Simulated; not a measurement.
Consider HfSSe/HfSSe (1T bilayer).

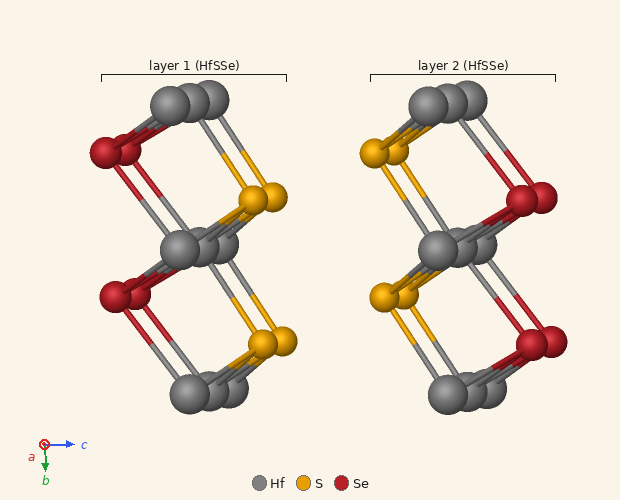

The structure (hafnium grey, sulfur orange, selenium red). 2×2×1 cells are drawn. Some periodic images of atoms are drawn too.

The cell holds 6 atoms: 2 Hf, 2 S and 2 Se. Its edges and angles: a = 3.675 Å, b = 3.675 Å, c = 41.100 Å, α = 90.0°, β = 90.0°, γ = 120.0°. Regions: layer 1 (HfSSe), 3 atoms (1 Hf, 1 S and 1 Se); layer 2 (HfSSe), 3 atoms (1 Hf, 1 S and 1 Se). Vacuum lies along c.

```xyz
6
Lattice="3.6754 0.0000 0.0000 -1.8377 3.1830 0.0000 0.0000 0.0000 41.1000" Properties=species:S:1:pos:R:3
Hf    0.0000    0.0000   17.7092
S     0.0000    2.1220   19.1069
Se    1.8377    1.0610   16.0775
Hf    0.0000    0.0000   23.3908
S     1.8377    1.0610   21.9931
Se    0.0000    2.1220   25.0225
```

The structure was relaxed with PBE-D3(BJ). The runs that relaxed it are not among those shown. Spin-orbit coupling is left out unless a run names it.

Gaps computed with an electronic-structure code without a self-energy: PBE 0.66 eV.

Question: Estimate the G0W0@PBE gap with 6×6×1 mesh, 709 empty bands, screening to 75 eV, PAW set soft_1 files.

About 1.46 eV: on its mesh the run moves the gap from 0.66 eV by +0.81 eV. Bands and cutoff are finite, so the gap is not at the basis limit. The miss can reach some tenths of an eV and take either sign; the mesh is an error of its own. The mesh in the plane is coarse for a sheet; gap and any exciton binding can still move on denser ones. The many-body steps are scalar-relativistic: spin-orbit coupling is not in them.

Run times and hardware (PBE, HfSeS, 6 atoms, k-mesh 6×6×1, cutoff 420 eV), all on 4 threads of Arm Neoverse V1, shared host:

| run | empty bands | screening cutoff | frequencies | wall time |
| --- | --- | --- | --- | --- |
| SCF and bands | – | – | – | 9.1 s |
| G0W0 | 709 | 75 eV | contour deformation | 12 min |

[Paths, hosts, dates, memory and timing lines, banners, echoed tables and standing remarks are left out of the program output.]

[Logs are printed without paths, hosts, clocks, repeated set-up lines and the standing remarks that a program may print on its own settings, such as how far it seeks lower states.]

[Runs of the session that timed out or met a known fault of the program may be left out.]

[Cells called generated may have been cut or substituted from an entry of the Crystallography Open Database or the Materials Project.]

[Hosts, paths, dates, database ids (printed as entryN), source tags and the programs' standing remarks are cut or masked in the printed files.]
